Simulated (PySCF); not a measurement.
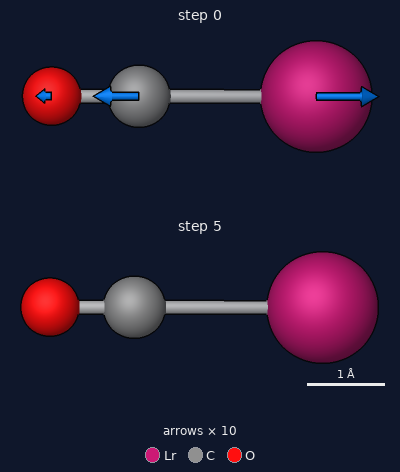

The structure of LrCO (charge +3) before (top) and after (bottom) a relaxation, at one scale. The blue arrows give the displacements, magnified 10 times.

A ball-and-stick model, seen face on.

Theory: RKS PBE0, Lr Stuttgart RSC 1997 with ECP60, C def2-SVP, O def2-SVP; non-relativistic Hamiltonian with scalar-relativistic core potentials; density fitting in PySCF. Set-up: symmetry kept (C∞v).

Describe what moved and what it gained.

The energy falls by 0.198 eV in 5 geometry steps. Largest force component: 6.4 eV/Å at the start, 0.0027 eV/Å at the end. The Lr atom moves most after the best rigid fit: 0.084 Å. By element the largest moves are Lr 0.084 Å, C 0.062 Å, O 0.022 Å. Among the contacts that change: C–Lr 2.331 → 2.477 Å, C–O 1.150 → 1.110 Å.

The PySCF run behind this (3 atoms in its input) needed 36 s of wall time on 2 threads of Arm Neoverse V1. The host was shared, so the time is rough.
